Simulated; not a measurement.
H₄OSi···H₂···H₂O

```xyz
11

Si   -0.2006    0.6202   -1.5116
H    -1.9472   -1.6925    0.8652
H    -0.6908   -0.6930   -2.0021
H    -1.2097    1.2663   -0.6453
H     0.1050    1.4819   -2.6843
H     0.9267   -0.0445    1.2999
O     1.1470    0.4426   -0.5579
H    -1.3700   -1.4484    1.2759
O     0.7146   -0.3748    2.1838
H     1.9203    0.0345   -0.9509
H     0.6050    0.4076    2.7273
```

The product side of a reaction path; geometry: PBE0-D4/def2-TZVP.

Theory: RKS PBE0-D4/def2-TZVPP.

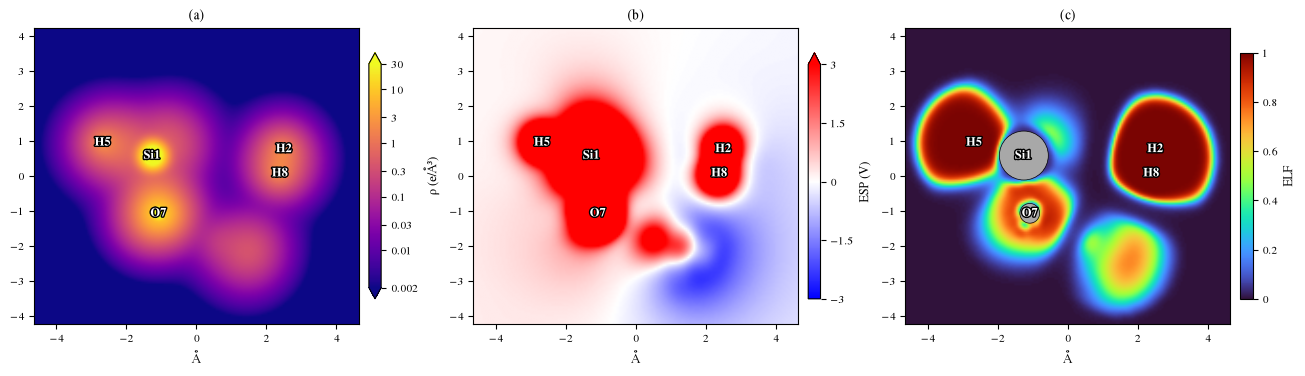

Figure 1. (a) total electron density; (b) molecular electrostatic potential; (c) ELF on the plane of atoms H5, Si1 and O7. Grey discs cover the atomic cores in the ELF map.

**What do the fields say about this system?**

- The plane passes through Si, H and O nuclei.
- Si–O (1.66 Å): ρ is about 1.1 e/Å³ halfway; the ELF peaks at about 0.90 between the atoms (a polar covalent bond).
- H–H (0.75 Å): ρ at the midpoint is about 1.8 e/Å³; the ELF peaks at about 1 between the atoms.
- Si–H (1.49 Å): the density is about 0.81 e/Å³ at the midpoint; the ELF climbs to about 1 towards the hydrogen, as it does in any bond to H.
- Outside the dense part of the complex the potential is most negative (−2.4 V) near O9, which lies off the plane.

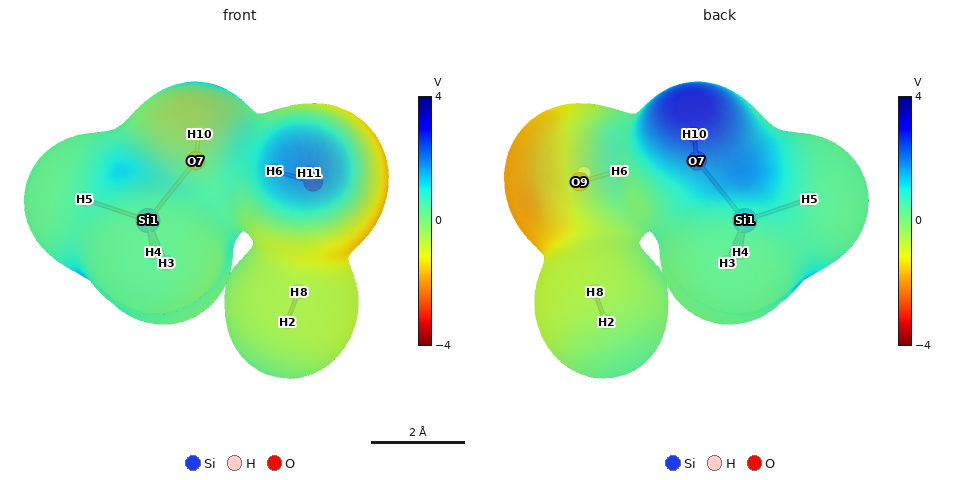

Figure 2. The molecular electrostatic potential painted on the density surface at 0.002 e/bohr³, seen from the front and from behind; the colour scale runs from red (negative) to blue (positive).

**Where is the surface potential most negative and most positive?**

The most negative region (about −2.0 V, or −46 kcal/mol for a unit charge) lies over O9, the most positive (about +3.0 V, or +69 kcal/mol for a unit charge) over H10. O9 is a likely acceptor of a hydrogen bond.

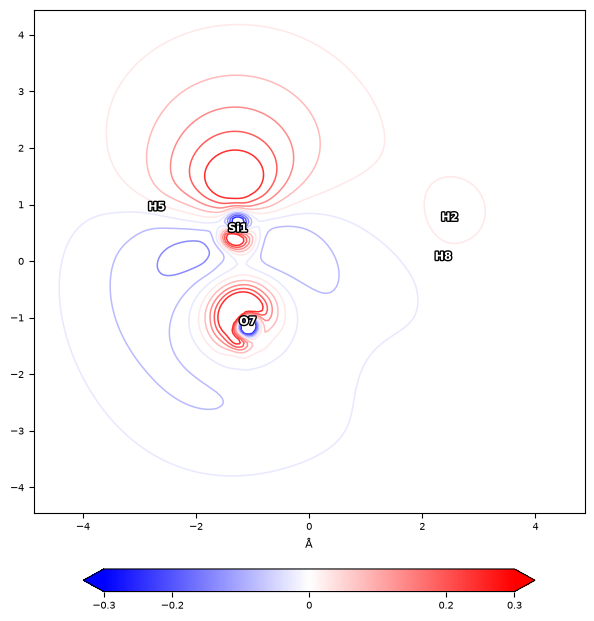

Figure 3. The LUMO on the plane of atoms H5, Si1 and O7 (values in Å⁻³ᐟ²; the overall sign is arbitrary).

**What is the character of this orbital?**

Its weight (Hirshfeld) is mainly on Si1 (about 45 %), H10 (about 20 %) and O7 (about 10 %). Its energy is −0.33 eV.

Run time: the PBE0-D4/def2-TZVPP run behind this (11 atoms in its input) took 3.2 s on 4 threads of AMD EPYC. The command was `dft run in.yaml --threads 4 --pin off --events-out ev --progress --plain --max-ram 9574MiB`. The host was shared with other jobs. The program was a development build.
